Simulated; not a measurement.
# BH3···Cl (doublet): what the fields show

```xyz
5

B     0.0000    0.0000    0.0206
H     0.0000    0.0000    1.2751
H     1.0665    0.0000   -0.5279
H    -1.0665    0.0000   -0.5279
Cl    0.0000    0.0000    3.1200
```

Theory: UKS B3LYP/def2-SVP.

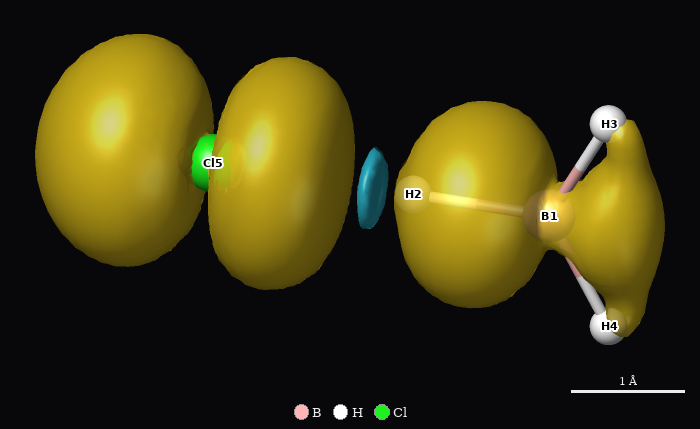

Figure 1. Isosurfaces of the spin density at +0.02 (yellow) and −0.02 e/Å³ (cyan), seen at a tilt.

**Which atoms carry the spin?**

The unpaired spin (1 electron) lies mostly on Cl5 (about 0.7), B1 (about 0.2) and H2 (about 0.1), in electrons by Hirshfeld's partition.

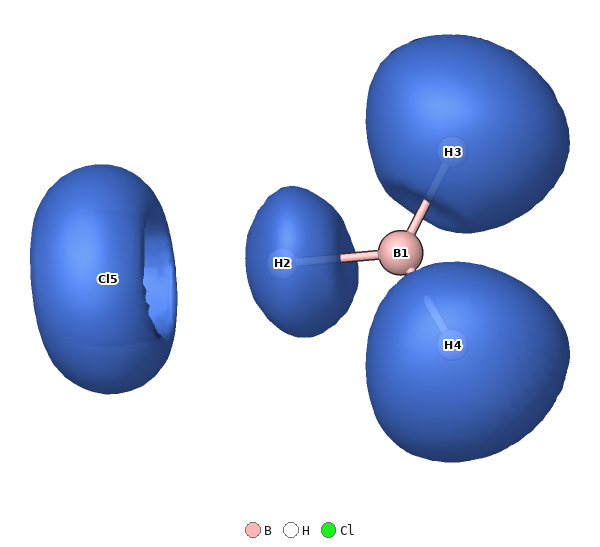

Figure 2. Isosurface of the ELF at 0.85 (blue), seen at a tilt. Core shells and regions of very low density are left out.

**Describe the localisation domains.**

The surface consists of three regions around hydrogen nuclei and one region wrapped around Cl (its valence shell). Profiles from the grid: Cl5···H2 (1.84 Å): the ELF climbs to about 1 towards the hydrogen, whose own shell it is. B–H (1.20 Å): the ELF climbs to about 1 towards the hydrogen: an ordinary covalent bond to hydrogen.

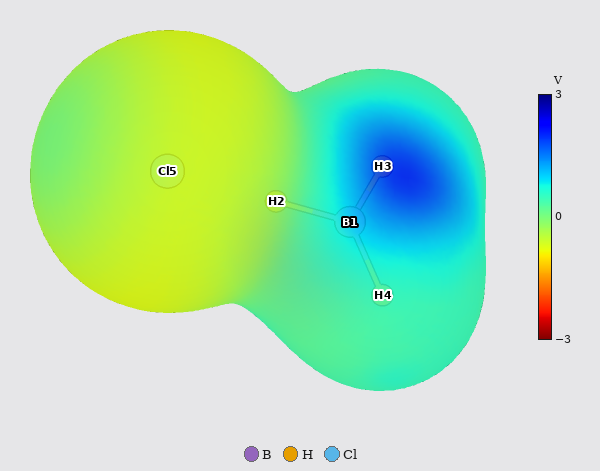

Figure 3. The electrostatic potential painted on the density surface at 0.001 e/bohr³, seen at a tilt; red is negative and blue positive.

**Describe the electrostatic potential map.**

The most negative region (about −0.7 V) lies over Cl5, the most positive (about +2.0 V) over B1.

Time and hardware: the B3LYP/def2-SVP relaxation behind this (5 atoms in its input) took 17 s (wall time) on one thread of Arm Neoverse V1, with a peak memory of 0.11 GiB. Launch command: `dft run input.yaml --threads 1 --pin off --max-ram 2048MiB --backend cpu --events-out ev --progress --plain --runs-dir out`. The host was shared, and the program was a development build.
